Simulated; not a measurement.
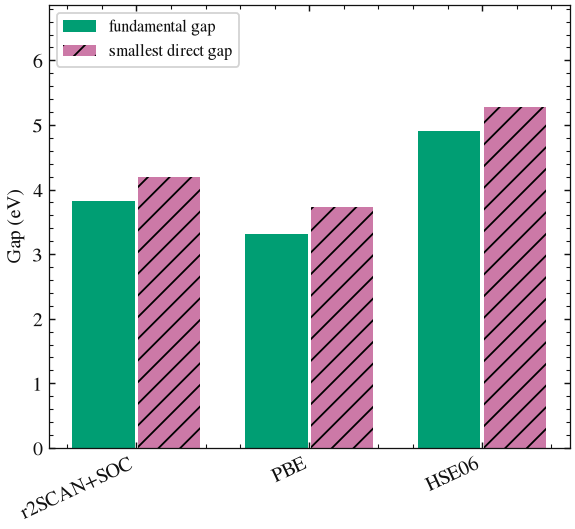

Gaps of ZrO$_{2}$, space group R-3m, 3 atoms in the cell, fluorite type, epitaxial (111) strain +4.0%, at several levels of theory on one cell (plane waves and PAW; edges over the mesh and the special points).

Question: How does the gap depend on the level, and does its kind change?

Answer: In rising order: PBE 3.31 eV, r2SCAN+SOC 3.82 eV and HSE06 4.90 eV. It is indirect at every level.

Run times: 3 timed runs behind this (inputs of 3 atoms) took 1 to 20 s of wall time each, on 2 threads of AMD EPYC 7R13 (Zen 3), plus one NVIDIA H100 GPU for 2 of the runs. The hosts were shared, and the program was a development build.
